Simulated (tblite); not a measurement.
## Geometry relaxation, with input and output: C₂H₁₂BNSi₂ (part 1 of 4)

- system: C₂H₁₂BNSi₂
- method: GFN2-xTB geometry optimisation, gas phase (tblite 0.8.0)

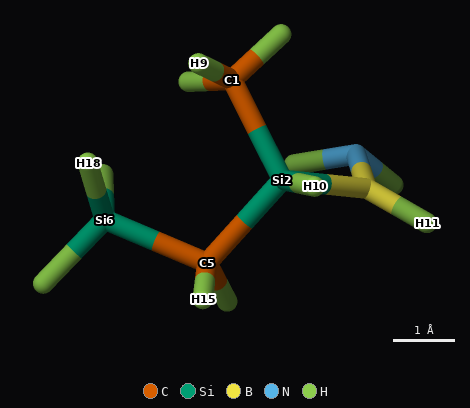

Fig. 1: The structure as given in the input (stick view, seen at a tilt; atoms are numbered from 1 in the order of the input). Bond lengths as drawn: B–H 1.18 Å, B–N 1.51 Å, B–Si 1.94 Å, C–H 1.10 to 1.12 Å, C–Si 1.86 to 1.87 Å, H–N 1.05 to 1.06 Å and H–Si 1.45 to 1.48 Å.

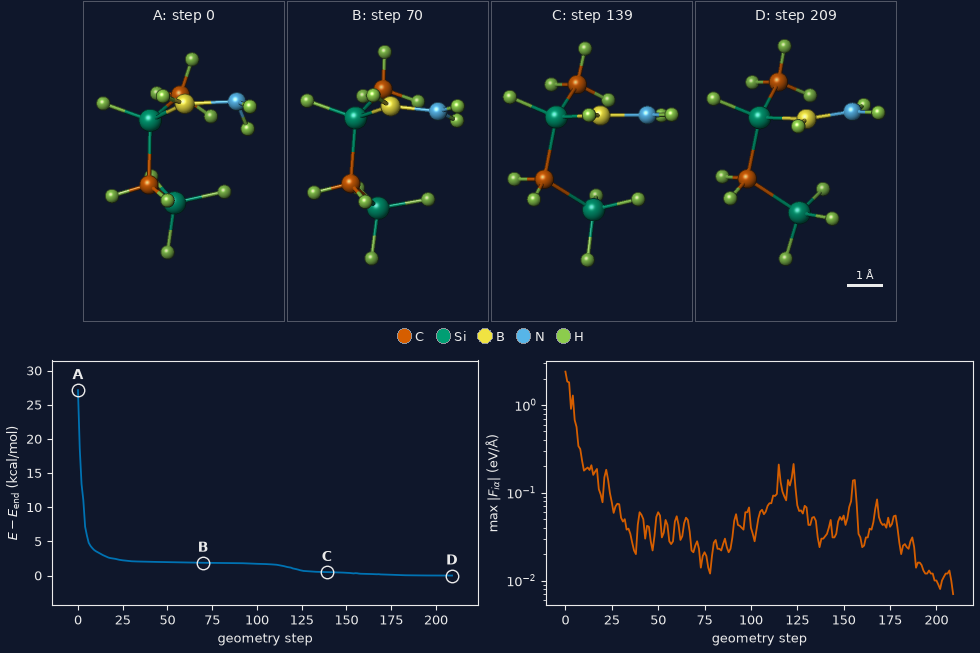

Fig. 2: Frames of the relaxation (ball-and-stick view, seen at an oblique angle) above the curves, on which the letters mark them (steps are counted from 0).

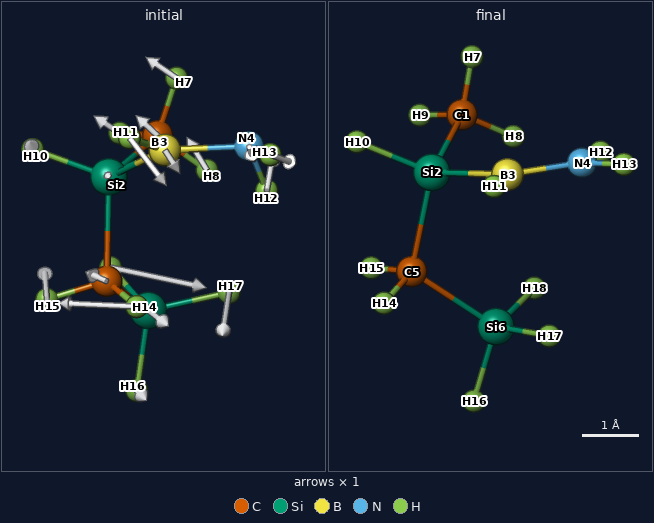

Fig. 3: Before (left) and after (right) the relaxation, at one scale (ball-and-stick view, seen at an oblique angle). The white arrows give the displacements, at true length. H17 moves most after the best rigid fit: 1.91 Å. By element the largest moves are H 1.91 Å, Si 0.77 Å, C 0.61 Å, B 0.53 Å, N 0.48 Å. Among the contacts that change: B3–N4 1.510 → 1.380 Å, C1–Si2 1.860 → 1.916 Å, Si2–C5 1.871 → 1.926 Å, N4–H12 1.061 → 1.007 Å. Among the angles that change: B3–N4–H12 105.6° → 123.5°, B3–N4–H13 110.2° → 124.5°, Si2–B3–H11 116.7° → 124.0°. After 209 geometry steps the energy has fallen by 27.1 kcal/mol. Largest force component: 2.4 eV/Å at the start, 0.007 eV/Å at the end. (Atoms are counted from 1 in the order of the input.)

These pictures come from the run below.

Input:
```
{"job": {"kind": "relax", "xc": "GFN2-xTB", "basis": "xTB"}, "charge": 0, "multiplicity": 1}
C      0.085500     1.670600     0.545700
Si    -0.289300     0.528400    -0.874100
B     -2.081100    -0.165600    -0.627000
N     -2.610600    -0.492100     0.748500
C      0.919800    -0.898900    -0.876500
Si     2.181500    -0.666600     0.470400
H     -0.847300     2.265900     0.744900
H      0.358900     1.087200     1.454800
H      0.926600     2.333400     0.293300
H     -0.164100     1.245600    -2.125400
H     -2.725500    -0.335000    -1.606100
H     -1.785100    -0.886100     1.286200
H     -3.369000    -1.213400     0.682600
H      0.361800    -1.856300    -0.760000
H      1.490300    -0.872000    -1.838700
H      3.251100    -1.661700     0.356700
H      1.533800    -0.763200     1.793800
H      2.754100     0.686100     0.319400
```

The first line tells a small driver script what to run in tblite; the rest is the geometry in Å.

Command:
```bash
OMP_NUM_THREADS=1 python <driver script> task.json out
```

Log:
```
step      E/eV     max force
  0    -488.89258    3.497
  1    -489.26427    2.444
  2    -489.48899    1.925
  3    -489.59187    0.961
  4    -489.75968    1.513
  5    -489.81537    0.782
  6    -489.86145    0.654
  7    -489.88113    0.380
  8    -489.89498    0.369
  9    -489.90685    0.252
 10    -489.91486    0.185
 11    -489.92117    0.198
 12    -489.92738    0.238
 13    -489.93425    0.268
 14    -489.94000    0.249
 15    -489.94499    0.183
 16    -489.95041    0.203
 17    -489.95521    0.191
 18    -489.95826    0.116
 19    -489.96005    0.113
 20    -489.96158    0.101
 21    -489.96369    0.152
 22    -489.96647    0.196
 23    -489.96922    0.183
 24    -489.97127    0.126
 25    -489.97272    0.081
 26    -489.97402    0.086
 27    -489.97534    0.089
 28    -489.97661    0.083
 29    -489.97777    0.086
 30    -489.97872    0.062
 31    -489.97937    0.058
 32    -489.97979    0.063
 33    -489.98010    0.047
 34    -489.98043    0.045
 35    -489.98081    0.042
 36    -489.98109    0.034
 37    -489.98126    0.025
 38    -489.98138    0.028
 39    -489.98157    0.048
 40    -489.98185    0.073
 41    -489.98219    0.079
 42    -489.98249    0.058
 43    -489.98272    0.033
 44    -489.98295    0.048
 45    -489.98318    0.050
 46    -489.98338    0.033
 47    -489.98352    0.027
 48    -489.98365    0.032
 49    -489.98387    0.057
 50    -489.98421    0.074
 51    -489.98458    0.065
 52    -489.98485    0.036
 53    -489.98502    0.035
 54    -489.98518    0.054
 55    -489.98536    0.055
 56    -489.98551    0.035
 57    -489.98562    0.028
 58    -489.98573    0.031
 59    -489.98593    0.061
 60    -489.98625    0.081
 61    -489.98662    0.068
 62    -489.98689    0.037
 63    -489.98706    0.039
 64    -489.98724    0.057
 65    -489.98751    0.080
 66    -489.98779    0.078
 67    -489.98799    0.046
 68    -489.98815    0.027
 69    -489.98827    0.025
 70    -489.98838    0.029
 71    -489.98853    0.035
 72    -489.98863    0.025
 73    -489.98869    0.019
 74    -489.98874    0.024
 75    -489.98881    0.026
 76    -489.98887    0.022
 77    -489.98892    0.017
 78    -489.98896    0.016
 79    -489.98902    0.023
 80    -489.98912    0.032
 81    -489.98926    0.035
 82    -489.98941    0.032
 83    -489.98954    0.023
 84    -489.98964    0.026
 85    -489.98975    0.036
 86    -489.98988    0.040
 87    -489.99002    0.029
 88    -489.99015    0.023
 89    -489.99027    0.028
 90    -489.99046    0.043
 91    -489.99076    0.065
 92    -489.99117    0.064
 93    -489.99153    0.051
 94    -489.99183    0.043
 95    -489.99206    0.041
 96    -489.99249    0.045
 97    -489.99297    0.071
 98    -489.99392    0.076
 99    -489.99457    0.073
100    -489.99489    0.047
101    -489.99511    0.035
102    -489.99523    0.028
103    -489.99579    0.040
104    -489.99615    0.053
105    -489.99653    0.064
106    -489.99695    0.071
107    -489.99759    0.064
108    -489.99839    0.065
109    -489.99906    0.086
110    -489.99995    0.079
111    -490.00086    0.077
112    -490.00297    0.121
113    -490.00439    0.118
114    -490.00723    0.134
115    -490.00946    0.258
116    -490.01257    0.178
117    -490.01539    0.104
118    -490.01711    0.122
119    -490.01912    0.087
120    -490.02403    0.173
121    -490.02617    0.144
122    -490.02885    0.183
123    -490.03171    0.256
124    -490.03532    0.119
125    -490.03767    0.079
126    -490.04007    0.073
127    -490.04095    0.071
128    -490.04223    0.061
129    -490.04303    0.079
130    -490.04380    0.078
131    -490.04444    0.052
132    -490.04505    0.048
133    -490.04560    0.054
134    -490.04607    0.059
135    -490.04639    0.053
136    -490.04660    0.039
137    -490.04678    0.030
138    -490.04700    0.038
139    -490.04726    0.040
140    -490.04758    0.047
141    -490.04800    0.045
142    -490.04843    0.042
143    -490.04878    0.057
144    -490.04903    0.039
145    -490.04928    0.045
146    -490.04959    0.047
147    -490.05005    0.065
148    -490.05063    0.074
149    -490.05123    0.057
150    -490.05185    0.057
151    -490.05248    0.058
152    -490.05324    0.064
153    -490.05439    0.086
154    -490.05581    0.086
155    -490.05434    0.210
156    -490.05494    0.197
157    -490.05702    0.091
158    -490.05797    0.040
159    -490.05819    0.036
160    -490.05848    0.031
161    -490.05879    0.034
162    -490.05901    0.037
163    -490.05939    0.042
164    -490.05983    0.045
165    -490.06034    0.043
166    -490.06082    0.055
167    -490.06123    0.087
168    -490.06070    0.118
169    -490.06205    0.074
170    -490.06249    0.063
171    -490.06354    0.052
172    -490.06376    0.050
173    -490.06416    0.046
174    -490.06456    0.053
175    -490.06508    0.052
176    -490.06562    0.062
177    -490.06613    0.067
178    -490.06647    0.067
179    -490.06676    0.047
180    -490.06700    0.034
181    -490.06726    0.021
182    -490.06739    0.026
183    -490.06759    0.029
184    -490.06776    0.027
185    -490.06795    0.029
186    -490.06813    0.032
187    -490.06832    0.037
188    -490.06848    0.028
189    -490.06860    0.018
190    -490.06870    0.017
191    -490.06878    0.017
192    -490.06884    0.015
193    -490.06889    0.014
194    -490.06893    0.013
195    -490.06897    0.013
196    -490.06901    0.014
197    -490.06906    0.013
198    -490.06910    0.013
199    -490.06914    0.013
200    -490.06917    0.012
201    -490.06921    0.011
202    -490.06924    0.011
203    -490.06927    0.011
204    -490.06931    0.012
205    -490.06935    0.016
206    -490.06940    0.014
207    -490.06944    0.014
208    -490.06946    0.011
209    -490.06947    0.007
```

Trajectory as extended XYZ (Å, eV, eV/Å), 45 of the 210 frames kept, from step=0 to step=209:
```
18
Properties=species:S:1:pos:R:3:forces:R:3 step=0 energy=-488.89258
C     0.0855    1.6706    0.5457   -0.1730   0.8950   0.9770
Si   -0.2893    0.5284   -0.8741   -1.1080  -0.1110  -0.1830
B    -2.0811   -0.1656   -0.6270   -1.1280  -0.4350   1.5980
N    -2.6106   -0.4921    0.7485    1.6830  -1.9000  -2.4050
C     0.9198   -0.8989   -0.8765    0.4650  -0.8460  -0.8580
Si    2.1815   -0.6666    0.4704    0.7060   0.0670   0.5790
H    -0.8473    2.2659    0.7449    1.1730  -0.3330   0.0770
H     0.3589    1.0872    1.4548   -0.3850   0.7780  -0.6350
H     0.9266    2.3334    0.2933   -0.5250  -0.0840   0.3930
H    -0.1641    1.2456   -2.1254    0.2560   0.4020  -0.5390
H    -2.7255   -0.3350   -1.6061   -0.3560  -0.0060   0.4770
H    -1.7851   -0.8861    1.2862   -1.7070   0.8760  -0.3260
H    -3.3690   -1.2134    0.6826    0.8420   1.1170   0.5220
H     0.3618   -1.8563   -0.7600    0.6440   0.5240  -0.3880
H     1.4903   -0.8720   -1.8387   -0.6420  -0.4780   0.6480
H     3.2511   -1.6617    0.3567   -0.0010  -0.0200   0.0680
H     1.5338   -0.7632    1.7938    0.1850  -0.1500  -0.0790
H     2.7541    0.6861    0.3194    0.0690  -0.2970   0.0760
18
Properties=species:S:1:pos:R:3:forces:R:3 step=5 energy=-489.81537
C     0.0742    1.6965    0.5438   -0.0770   0.2820   0.2190
Si   -0.3492    0.5326   -0.8956    0.4660   0.1660  -0.2640
B    -2.1152   -0.1761   -0.6589   -0.1820  -0.5960   0.4730
N    -2.4974   -0.7075    0.5602    0.0240  -0.1710   0.0650
C     0.9428   -0.8915   -0.8756   -0.0230  -0.1140  -0.2710
Si    2.2234   -0.6761    0.4907    0.0050  -0.0770  -0.0720
H    -0.7880    2.3055    0.7882   -0.0760   0.2080   0.0040
H     0.3274    1.1512    1.4466   -0.0220  -0.0240  -0.0090
H     0.9003    2.3634    0.3335    0.0340   0.0520  -0.0570
H    -0.1341    1.2825   -2.1611    0.0970   0.0540   0.0480
H    -2.8273   -0.3314   -1.5490   -0.6740   0.0610  -0.3850
H    -1.8784   -0.7958    1.3532   -0.0470   0.2330  -0.0370
H    -3.3833   -1.1513    0.7508   -0.0130   0.0200  -0.1060
H     0.4255   -1.8507   -0.8035    0.0450   0.0370   0.1500
H     1.4540   -0.9366   -1.8386    0.0180   0.0940   0.0500
H     3.2738   -1.6815    0.3723    0.1120  -0.0970   0.0640
H     1.5608   -0.7900    1.7973    0.1200  -0.1120   0.0440
H     2.7818    0.6631    0.3339    0.1930  -0.0150   0.0830
18
Properties=species:S:1:pos:R:3:forces:R:3 step=10 energy=-489.91486
C     0.0579    1.7339    0.5527   -0.0740  -0.0760  -0.1470
Si   -0.3471    0.5417   -0.9084   -0.0620  -0.0320  -0.0390
B    -2.1345   -0.2568   -0.6813    0.0750   0.1480  -0.0500
N    -2.4879   -0.7757    0.5483   -0.0880   0.1250   0.0110
C     0.9550   -0.8927   -0.8926   -0.0250   0.1190   0.0490
Si    2.2408   -0.6933    0.4790    0.0650  -0.0230  -0.0050
H    -0.7947    2.3616    0.7979    0.0150   0.0440  -0.0360
H     0.3128    1.1663    1.4441   -0.0680   0.0790  -0.0220
H     0.8998    2.3848    0.3359   -0.0660  -0.0190  -0.0170
H    -0.1018    1.3108   -2.1678    0.0120  -0.0460   0.1790
H    -2.9366   -0.3177   -1.5444   -0.0020  -0.0690   0.1070
H    -1.8982   -0.7394    1.3670   -0.0350  -0.0350  -0.1020
H    -3.4005   -1.1503    0.7523    0.0090  -0.0980   0.0370
H     0.4394   -1.8497   -0.7843    0.0420   0.0610  -0.0050
H     1.4645   -0.9353   -1.8547   -0.0190   0.0140   0.0270
H     3.2973   -1.7029    0.3889    0.0330  -0.0490   0.0050
H     1.5964   -0.8215    1.7985    0.0780  -0.0690  -0.0460
H     2.8286    0.6425    0.3572    0.1100  -0.0740   0.0530
18
Properties=species:S:1:pos:R:3:forces:R:3 step=14 energy=-489.94000
C     0.0357    1.7381    0.5332    0.0070   0.0700   0.0940
Si   -0.3634    0.5347   -0.9096    0.0690   0.0250   0.0640
B    -2.1408   -0.2601   -0.6896   -0.2060   0.1040   0.0930
N    -2.5129   -0.7483    0.5464    0.0690  -0.0690   0.0560
C     0.9599   -0.8735   -0.8886    0.0540  -0.0300   0.0390
Si    2.2629   -0.7052    0.4715    0.0540  -0.0080   0.0260
H    -0.7992    2.3879    0.7829   -0.0610  -0.0210  -0.0860
H     0.2893    1.1862    1.4336   -0.0710  -0.0110   0.0270
H     0.8837    2.3828    0.3247   -0.0030  -0.0270  -0.1070
H    -0.0860    1.3151   -2.1346   -0.0020   0.0570  -0.0940
H    -2.9671   -0.3279   -1.5194   -0.0110  -0.0430  -0.1400
H    -1.9031   -0.7332    1.3483   -0.0150  -0.0130   0.0350
H    -3.4011   -1.1783    0.7537    0.0140   0.0260  -0.0140
H     0.4492   -1.8320   -0.7726    0.0390   0.0120  -0.0280
H     1.4666   -0.9223   -1.8533   -0.0590   0.0310   0.0380
H     3.3126   -1.7233    0.3936    0.0180  -0.0620  -0.0600
H     1.6285   -0.8512    1.7883    0.0020  -0.0450   0.0380
H     2.8765    0.6169    0.3798    0.1030   0.0060   0.0200
18
Properties=species:S:1:pos:R:3:forces:R:3 step=19 energy=-489.96005
C     0.0149    1.7530    0.5295   -0.0180  -0.0200  -0.0210
Si   -0.3754    0.5373   -0.9017   -0.0110   0.0160  -0.0570
B    -2.1808   -0.2351   -0.6853    0.0960  -0.0590  -0.0050
N    -2.5231   -0.7495    0.5496   -0.0030  -0.0120  -0.0120
C     0.9737   -0.8574   -0.8715   -0.0540   0.0210  -0.0050
Si    2.3003   -0.7188    0.4752   -0.0250  -0.0100   0.0000
H    -0.8213    2.4119    0.7478   -0.0030  -0.0020  -0.0370
H     0.2495    1.2068    1.4383   -0.0110   0.0670   0.0340
H     0.8700    2.3777    0.2919   -0.0080  -0.0100   0.0450
H    -0.0742    1.3300   -2.1254   -0.0590  -0.0490   0.0020
H    -2.9981   -0.3453   -1.5270    0.0550   0.0470   0.0000
H    -1.9100   -0.7276    1.3491   -0.0180  -0.0010   0.0090
H    -3.4023   -1.1969    0.7569   -0.0030   0.0180   0.0170
H     0.4681   -1.8193   -0.7664    0.0120  -0.0160   0.0350
H     1.4575   -0.9006   -1.8476    0.0140   0.0590   0.0310
H     3.3310   -1.7595    0.3790   -0.0190  -0.0190  -0.0730
H     1.6615   -0.8909    1.7886    0.0190   0.0000   0.0230
H     2.9498    0.5906    0.4072    0.0360  -0.0300   0.0150
18
Properties=species:S:1:pos:R:3:forces:R:3 step=24 energy=-489.97127
C    -0.0033    1.7583    0.5235    0.0080   0.0470   0.0090
Si   -0.3851    0.5397   -0.9045    0.0560  -0.0550   0.0990
B    -2.1746   -0.2469   -0.6843   -0.0100  -0.0030  -0.0080
N    -2.5257   -0.7557    0.5502   -0.0070  -0.0120   0.0170
C     0.9685   -0.8423   -0.8562    0.0940  -0.0080   0.0390
Si    2.3134   -0.7308    0.4783    0.0180  -0.0010   0.0120
H    -0.8412    2.4255    0.7042   -0.0010   0.0420  -0.0020
H     0.2154    1.2467    1.4568   -0.0500  -0.0230  -0.0310
H     0.8603    2.3710    0.2894    0.0120   0.0420   0.0150
H    -0.0962    1.3220   -2.1338   -0.0350  -0.0120  -0.0210
H    -2.9837   -0.3347   -1.5350    0.0000  -0.0240   0.0160
H    -1.9202   -0.7266    1.3554    0.0150  -0.0030  -0.0120
H    -3.4064   -1.1974    0.7627   -0.0230   0.0150  -0.0270
H     0.4835   -1.8163   -0.7499   -0.0060   0.0550  -0.0570
H     1.4576   -0.8598   -1.8299    0.0040  -0.0460  -0.0010
H     3.3261   -1.7891    0.3298   -0.0760   0.0170  -0.0360
H     1.6917   -0.9146    1.8001    0.0360   0.0080  -0.0150
H     3.0111    0.5573    0.4314   -0.0340  -0.0380   0.0040
```

Timing: the GFN2-xTB geometry optimisation behind this (18 atoms in its input) took 1.2 s (wall time) on one thread of Arm Neoverse V2, with a peak memory of 0.18 GiB. The host was shared with other jobs.
